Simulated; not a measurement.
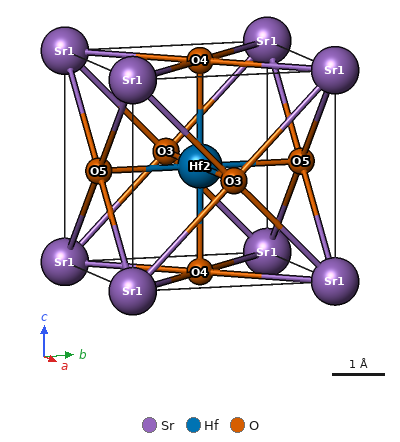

Figure 1. The structure (ball-and-stick view of the cell of the calculation, seen slightly off an axis; atoms are numbered from 1 in the order of the input).

**Single-point calculation of SrHfO3**

- system: SrHfO3 (Pm-3m, 5 atoms in the cell)
- method: DFT PBEsol, spin-orbit coupling, plane waves, PAW

It belongs to a series of runs on one base structure; here: volume × 1.05, atoms carried along. Figures and captions count atoms from 1; the log counts them from 0 in places.

Input file:
```yaml
crystal:
  lattice:
    - [4.135717584, 0.0, 0.0]
    - [0.0, 4.135717584, 0.0]
    - [0.0, 0.0, 4.135717584]
  atoms:
    - { symbol: Sr, position: [0.0, 0.0, 0.0] }
    - { symbol: Hf, position: [0.5, 0.5, 0.5] }
    - { symbol: O, position: [0.0, 0.5, 0.5] }
    - { symbol: O, position: [0.5, 0.5, 0.0] }
    - { symbol: O, position: [0.5, 0.0, 0.5] }
basis:
  ecutwfc: 420
  ecutrho_ratio: 4
kpoints:
  mp_grid: { grid: [6, 6, 6] }
hamiltonian:
  xc: pbesol
scf:
  occupations: { method: gaussian, width: 0.05 }
output:
  forces: true
  stress: true
  eigenvalues: true
  populations: true
  topological_invariants: true
magnetization:
  noncollinear: true
  spin_orbit: true
```

Run on 8 threads of Arm Neoverse V1, 24 GiB of memory available, shared host.

Run as:
```bash
dft run input.yaml --threads 8 --pin off --max-ram 15360MiB --backend cpu --events-out ev --progress --plain --runs-dir out
```

What the program printed:
```
band count auto-derived: 82 (N_el = 54.0; filled up to band 54; 66 without output.topological_invariants, output.pair_interaction, output.eigenstates.de_dk, output.active_space.bands or, under a hybrid functional, output.transmission)
Engine: dft, aarch64-unknown-linux-gnu
Pseudopotentials: kind: paw_fr
Pseudopotential: Sr, paw_fr, valence charge 10, recommended cutoff 420 eV (normal), Sr.paw#standard-fr
Pseudopotential: Hf, paw_fr, valence charge 26, recommended cutoff 420 eV (normal), Hf.paw#standard-fr
Pseudopotential: O, paw_fr, valence charge 6, recommended cutoff 420 eV (normal), O.paw#standard-fr
Functional definition: PBEsol
  exchange = pbesol_x
  correlation = pbesol_c
non-collinear run that drives no moment, with spin-orbit: no starting moment large enough to seed its density (crystal.atoms[].spin), no starting occupations that ask for one, no magnetisation constraint and no magnetic field, so the semilocal B_xc is pinned to zero
Crystal: 5 atoms, lattice volume = 70.738 Å³
Basis set: ecut = 420 eV, 1357 PW (Γ), exchange–correlation on 60×60×60 points (8 copies of the dense FFT grid, shifted against one another)
Bands: 82, of which v1, the nominal top of the filled ones, is band 54 counted from 1 (53 counted from 0)
Symmetry: 48 space group operations + 48 with time reversal
Magnetic group: BNS 221.93 (UNI 1595), of the structure as read, at distance tolerance 4.1e-5 Å
k-points: 20 of 216
Projection manifold: j_resolved (fully-relativistic pseudo-atomic orbitals)
Non-local potential: Sr, projectors of the file, l = 0: 3, l = 1: 4, l = 2: 4
Non-local potential: Hf, projectors of the file, l = 0: 3, l = 1: 4, l = 2: 4, l = 3: 6
Non-local potential: O, projectors of the file, l = 0: 2, l = 1: 4, l = 2: 2
PAW form: soft (Blöchl's): semilocal exchange-correlation on the pseudo side does not see the compensation charge
PAW frozen core: Sr, regenerated for the run's functional, and the local potential with it (the file was generated under x = pbe(κ = 0.804, μ = 0.2195149727645171), c = pbe(β = 0.06672455060314922))
PAW frozen core: Hf, regenerated for the run's functional, and the local potential with it (the file was generated under x = pbe(κ = 0.804, μ = 0.2195149727645171), c = pbe(β = 0.06672455060314922))
PAW frozen core: O, regenerated for the run's functional, and the local potential with it (the file was generated under x = pbe(κ = 0.804, μ = 0.2195149727645171), c = pbe(β = 0.06672455060314922))
PAW one-centre angular grid: Sr, 110 points (default); XC on 64 Gauss nodes
PAW one-centre angular grid: Hf, 590 points (default); XC on 64 Gauss nodes
PAW one-centre angular grid: O, 110 points (default); XC on 64 Gauss nodes
Initial density: superposition of atomic densities (chi_scale 0.1, normalization cell, long waves kept (reshape's long-wave potential 0.00 eV rms))
Initial wavefunctions: pseudopotential atomic-orbital guess
Functional: x = pbesol(κ = 0.804, μ = 0.12345679012345678), c = pbesol(β = 0.046)
SCF iter   1: F=—  HF=-20802.123048 eV  |F-HF|=—  |Δ(HF+E_count)|=         —  Δρ=9.21e-2  dr2=5.24e0  dr2_m=0.00e0 (ungated)  ethr=3.10e-3  |M|=0.00e0 ∫|m|=0.00e0 μB  |m|>n=0.0e0 m-floor=0.0e0 τ_xc=0.0e0  β_m=0.30  ⟨swp⟩=7.7  Hψ=4240  notcnv=0  defer=96
preconditioner: auto → Resta (q_TF=auto, 2.608 Å⁻¹)  ε∞=3.5  [insulator: Δε(μ)=1.868 eV  Ē_g=19.258 eV  σ=0.050 eV  W_gap=1.00  n_scr=18 (ndim 8)  ℏωp=30.6 eV  f_vac=0.000  D(μ)=0.00/eV (n_scr^D=0)  ε∞_Penn≈3.5]
spin=Noncollinear: Resta preconditioning applied to the charge; magnetization (m_x, m_y, m_z) channels mix plain (no charge-response kernel on spin).
SCF iter   2: F=—  HF=-20801.034792 eV  |F-HF|=—  |Δ(HF+E_count)|=    1.09e0  Δρ=4.23e-2  dr2=1.10e0  dr2_m=0.00e0 (ungated)  ethr=3.10e-3  |M|=0.00e0 ∫|m|=0.00e0 μB  |m|>n=0.0e0 m-floor=0.0e0 τ_xc=0.0e0  β_m=0.39  ⟨swp⟩=2.4  Hψ=1416  notcnv=0  defer=436
SCF iter   3: F=—  HF=-20800.800242 eV  |F-HF|=—  |Δ(HF+E_count)|=   2.35e-1  Δρ=2.07e-2  dr2=2.68e-1  dr2_m=0.00e0 (ungated)  ethr=2.03e-3  |M|=0.00e0 ∫|m|=0.00e0 μB  |m|>n=0.0e0 m-floor=0.0e0 τ_xc=0.0e0  β_m=0.57  ⟨swp⟩=2.1  Hψ=885  notcnv=0  defer=436
SCF iter   4: F=—  HF=-20800.768282 eV  |F-HF|=—  |Δ(HF+E_count)|=   3.20e-2  Δρ=5.43e-3  dr2=1.15e-2  dr2_m=0.00e0 (ungated)  ethr=4.97e-4  |M|=0.00e0 ∫|m|=0.00e0 μB  |m|>n=0.0e0 m-floor=0.0e0 τ_xc=0.0e0  β_m=0.67  ⟨swp⟩=2.8  Hψ=1426  notcnv=0  defer=428
SCF iter   5: F=—  HF=-20800.774962 eV  |F-HF|=—  |Δ(HF+E_count)|=   6.68e-3  Δρ=1.96e-3  dr2=2.49e-3  dr2_m=0.00e0 (ungated)  ethr=2.14e-5  |M|=0.00e0 ∫|m|=0.00e0 μB  |m|>n=0.0e0 m-floor=0.0e0 τ_xc=0.0e0  β_m=0.66  ⟨swp⟩=2.1  Hψ=1006  notcnv=0  defer=428
SCF iter   6: F=—  HF=-20800.774727 eV  |F-HF|=—  |Δ(HF+E_count)|=   2.34e-4  Δρ=3.15e-4  dr2=6.54e-5  dr2_m=0.00e0 (ungated)  ethr=4.61e-6  |M|=0.00e0 ∫|m|=0.00e0 μB  |m|>n=0.0e0 m-floor=0.0e0 τ_xc=0.0e0  β_m=0.83  ⟨swp⟩=2.0  Hψ=1181  notcnv=0  defer=428
SCF iter   7: F=—  HF=-20800.774873 eV  |F-HF|=—  |Δ(HF+E_count)|=   1.46e-4  Δρ=1.44e-4  dr2=1.24e-5  dr2_m=0.00e0 (ungated)  ethr=1.21e-7  |M|=0.00e0 ∫|m|=0.00e0 μB  |m|>n=0.0e0 m-floor=0.0e0 τ_xc=0.0e0  β_m=0.92  ⟨swp⟩=2.0  Hψ=1148  notcnv=0  defer=428
SCF iter   8: F=—  HF=-20800.774893 eV  |F-HF|=—  |Δ(HF+E_count)|=   1.99e-5  Δρ=2.34e-5  dr2=4.43e-7  dr2_m=0.00e0 (ungated)  ethr=2.29e-8  |M|=0.00e0 ∫|m|=0.00e0 μB  |m|>n=0.0e0 m-floor=0.0e0 τ_xc=0.0e0  β_m=0.96  ⟨swp⟩=2.0  Hψ=1122  notcnv=0  defer=428
SCF iter   9: F=-20800.774894 eV  HF=-20800.774894 eV  |F-HF|=3.43e-9  |Δ(HF+E_count)|=   6.35e-7  Δρ=6.98e-6  dr2=3.17e-8  dr2_m=0.00e0 (ungated)  ethr=1.85e-10  |M|=0.00e0 ∫|m|=0.00e0 μB  |m|>n=0.0e0 m-floor=0.0e0 τ_xc=0.0e0  ⟨swp⟩=13.0  Hψ=4883  notcnv=0
Converged-ψ floor refinement (derivative, response, wavefunction or occupation consumer): ⟨swp⟩=5.2  Hψ=6650  notcnv=0
SCF 1 converged in 9 iterations: F = -20800.774894 eV  dr2 = 3.17e-8
  greatest PAW one-centre occupation: 0.999 electrons in one spin orbital (limit 2), on the Hf atom at site 1 (counted from 0), in its partial waves of l = 0
NSCF: frozen V_eff on 10 k-points
SCF converged after 9 iterations
Magnetization: |M| = 0.0000 μB,  M = (+0.0000, +0.0000, +0.0000) μB
Absolute magnetization: 0.0000 μB (∫|m|)
  site 0: m = (+0.0000, +0.0000, +0.0000) μB, |m| = 0.0000 μB  (R = 1.21 Å)
  site 1: m = (+0.0000, +0.0000, +0.0000) μB, |m| = 0.0000 μB  (R = 0.85 Å)
  site 2: m = (+0.0000, +0.0000, +0.0000) μB, |m| = 0.0000 μB  (R = 0.85 Å)
  site 3: m = (+0.0000, +0.0000, +0.0000) μB, |m| = 0.0000 μB  (R = 0.85 Å)
  site 4: m = (+0.0000, +0.0000, +0.0000) μB, |m| = 0.0000 μB  (R = 0.85 Å)
Free energy (F): -20800.774894 eV
Harris-Foulkes:  -20800.774894 eV  (|F-HF|=3.43e-9)
Internal energy: -20800.774894 eV  (E = F + TS)
E sigma→0 (E₀):  -20800.774894 eV
Fermi energy:    12.409584 eV
--- Per-component energies (eV) ---
  E_band       = -140.885770
  E_kinetic    = 1190.543598
  E_local      = -8303.752431  (includes V_loc(G=0)·N_el)
  E_nonlocal   = -890.340111
  E_hartree    = 3650.401805
  E_xc         = -688.526713
  E_vxc        = -709.133370  (∫ρ·V_xc dr)
  E_paw        = -9927.754000  (= ΣΔE_a)
  E_vpaw       = 1270.985177  (= ΣTr[D̂ρ^β])
  E_aug_tail   = 0.007477  (compensation charges beyond the density's cutoff)
  E_ewald      = -5832.851289
  E_core_change = 1.496770  (= ΣΔE_core)
  E_smearing   = -0.000000  (= −TS)
  E_closure    = 0.000000  (closes the sum)
  Σ components = -20800.774894   (vs F -20800.774894, Δ=0.00e0)
--- Forces (eV/Å), atoms counted from 1 ---
  atom   1  Sr    -0.00000000     0.00000000    -0.00000000
  atom   2  Hf     0.00000000     0.00000000    -0.00000000
  atom   3  O      0.00000000     0.00000000     0.00000000
  atom   4  O     -0.00000000    -0.00000000    -0.00000000
  atom   5  O     -0.00000000     0.00000000     0.00000000
  max |Σ_I F_I| component: 3.78e-29 eV/Å
--- Stress (GPa, compression-positive) ---
       -3.729069       0.000000       0.000000
        0.000000      -3.729069       0.000000
        0.000000       0.000000      -3.729069
  P = ⅓ Tr σ = -3.7291 GPa (-37.291 kbar)
--- Band table (eV; the first three rows and the last of 20) ---
  k-point 0: bands = ["-48.9374", "-48.9374", "-23.3975", "-23.3975", "-22.5997", "-22.5997", "-15.7893", "-15.7893", "-15.7893", "-15.7893", "-6.2183", "-6.2183", "-5.5324", "-5.5324", "-5.5324", "-5.5324", "-5.3709", "-5.3709", "-4.2132", "-4.2132", "-4.2132", "-4.2132", "0.2580", "0.2580", "0.2580", "0.2580", "0.2776", "0.2776", "1.9566", "1.9566", "1.9915", "1.9915", "1.9915", "1.9915", "2.0139", "2.0139", "8.1421", "8.1421", "8.7701", "8.7701", "8.7701", "8.7701", "9.6482", "9.6482", "9.6482", "9.6482", "9.6603", "9.6603", "10.2373", "10.2373", "10.4898", "10.4898", "10.4898", "10.4898", "14.2087", "14.2087", "14.2087", "14.2087", "14.4571", "14.4571", "15.0174", "15.0174", "15.5540", "15.5540", "15.5540", "15.5540", "18.9600", "18.9600", "18.9600", "18.9600", "19.1631", "19.1631", "19.5208", "19.5208", "19.5208", "19.5208", "24.0233", "24.0233", "24.8451", "24.8451", "25.2392", "25.2392"]
  k-point 1: bands = ["-48.9372", "-48.9372", "-23.4018", "-23.4018", "-22.5969", "-22.5969", "-15.8280", "-15.8280", "-15.7875", "-15.7875", "-6.2446", "-6.2446", "-5.5263", "-5.5263", "-5.4650", "-5.4650", "-5.2515", "-5.2515", "-4.2085", "-4.2085", "-4.1343", "-4.1343", "0.2578", "0.2578", "0.2678", "0.2678", "0.2782", "0.2782", "1.9634", "1.9634", "1.9935", "1.9935", "1.9982", "1.9982", "2.0146", "2.0146", "7.9745", "7.9745", "8.5533", "8.5533", "8.7145", "8.7145", "9.3725", "9.3725", "9.3953", "9.3953", "9.4696", "9.4696", "9.6003", "9.6003", "10.2318", "10.2318", "10.4172", "10.4172", "14.3836", "14.3836", "14.8488", "14.8488", "15.0354", "15.0354", "15.5935", "15.5935", "15.9314", "15.9314", "15.9498", "15.9498", "18.7285", "18.7285", "19.0840", "19.0840", "19.1881", "19.1881", "19.5107", "19.5107", "20.2452", "20.2452", "23.5623", "23.5623", "25.0120", "25.0120", "25.3656", "25.3656"]
  k-point 2: bands = ["-48.9369", "-48.9369", "-23.4106", "-23.4106", "-22.5913", "-22.5913", "-15.9028", "-15.9028", "-15.7839", "-15.7839", "-6.3858", "-6.3858", "-5.5140", "-5.5140", "-5.2166", "-5.2166", "-4.9980", "-4.9980", "-4.1992", "-4.1992", "-3.9849", "-3.9849", "0.2575", "0.2575", "0.2793", "0.2793", "0.2929", "0.2929", "1.9714", "1.9714", "1.9965", "1.9965", "2.0170", "2.0170", "2.0277", "2.0277", "7.1246", "7.1246", "8.3498", "8.3498", "8.6117", "8.6117", "8.6930", "8.6930", "8.8569", "8.8569", "8.9369", "8.9369", "9.1481", "9.1481", "10.1145", "10.1145", "10.3402", "10.3402", "14.6658", "14.6658", "16.1583", "16.1583", "16.3493", "16.3493", "16.5286", "16.5286", "16.7489", "16.7489", "17.1750", "17.1750", "18.1430", "18.1430", "19.0931", "19.0931", "19.1541", "19.1541", "19.4925", "19.4925", "20.9053", "20.9053", "22.8523", "22.8523", "24.2975", "24.2975", "25.6091", "25.6091"]
  k-point 19: bands = ["-48.9355", "-48.9355", "-23.4431", "-23.4431", "-22.5730", "-22.5730", "-16.0045", "-16.0045", "-16.0045", "-16.0045", "-5.4985", "-5.4985", "-5.0932", "-5.0932", "-4.5670", "-4.5670", "-4.5670", "-4.5670", "-4.3769", "-4.3769", "-4.3769", "-4.3769", "0.2857", "0.2857", "0.3464", "0.3464", "0.3464", "0.3464", "2.0231", "2.0231", "2.0606", "2.0606", "2.0606", "2.0606", "2.1019", "2.1019", "6.1349", "6.1349", "6.7452", "6.7452", "6.7452", "6.7452", "7.1126", "7.1126", "7.1563", "7.1563", "7.1563", "7.1563", "10.5926", "10.5926", "10.6105", "10.6105", "10.6105", "10.6105", "16.6823", "16.6823", "16.7507", "16.7507", "16.7507", "16.7507", "18.5523", "18.5523", "18.5523", "18.5523", "18.9143", "18.9143", "18.9389", "18.9389", "19.2837", "19.2837", "19.2837", "19.2837", "22.8776", "22.8776", "23.0512", "23.0512", "23.0512", "23.0512", "24.5171", "24.5171", "24.5171", "24.5171"]
--- Löwdin populations: 5 sites ---
  site symbol       q [e]
     0     Sr      8.2522
     1     Hf     24.8895
     2      O      6.8401
     3      O      6.8401
     4      O      6.8401
  spilling = 0.006262 (of n_electrons = 54.000000)
--- Topological invariants of the lowest 54 bands, as many as the electrons (of this functional, at the state reached) ---
  Z2 = 0;(000), z4 = 0
  bands 54 and 55 are separated throughout the zone, as estimated from the states at the SCF's k-points
  smallest direct gap kept (no minimum is searched for): 3.7188 eV, known to 1.1e-3 eV, at k = (0.0000, 0.0000, 0.0000) in reciprocal vectors
  plane       ν
  k1 = 0      0
  k1 = 1/2    0
  k2 = 0      0
  k2 = 1/2    0
  k3 = 0      0
  k3 = 1/2    0
```

File populations.tsv:
```
# site	symbol	l	j	q
# orbitals = lowdin
# n_electrons = 54.000000
# spilling = 0.006262
0	Sr	0_4S	0.5	1.959530
0	Sr	0_5S	0.5	0.320378
0	Sr	1_4P	0.5	1.990970
0	Sr	1_4P	1.5	3.981331
1	Hf	0_5S	0.5	1.962904
1	Hf	0_6S	0.5	0.498414
1	Hf	1_5P	0.5	1.996169
1	Hf	1_5P	1.5	3.988040
1	Hf	2_5D	1.5	0.985178
1	Hf	2_5D	2.5	1.462071
1	Hf	3_4F	2.5	5.998676
1	Hf	3_4F	3.5	7.998004
2	O	0_2S	0.5	1.737276
2	O	1_2P	0.5	1.706971
2	O	1_2P	1.5	3.395807
3	O	0_2S	0.5	1.737276
3	O	1_2P	0.5	1.706971
3	O	1_2P	1.5	3.395807
4	O	0_2S	0.5	1.737276
4	O	1_2P	0.5	1.706971
4	O	1_2P	1.5	3.395807
```

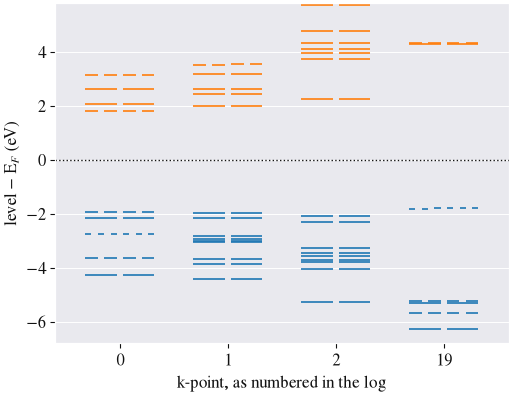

Figure 2. Kohn–Sham levels near the Fermi level (dotted) at the few k-points that the log prints; levels within 0.02 eV of each other stand side by side. Among these points the highest filled and lowest empty levels are 3.60 eV apart, which is the gap on the mesh.

Key numbers:

| quantity | value |
| --- | --- |
| outcome | converged |
| space group (tolerance 0.01 Å) | Pm-3m (221) |
| electrons treated | 54 |
| free energy | −20800.7749 eV |
| Fermi energy | 12.410 eV |
| gap on the k-point mesh | 3.60 eV |
| net moment of the cell | 0.00 μB |
| integrated absolute moment | 0.00 μB |
| pressure | −3.73 GPa |
| largest force (length of the vector) | under 0.001 eV/Å |
| wall time | 32 s (CPU time 3.7 min) |
| peak memory | 0.84 GiB |
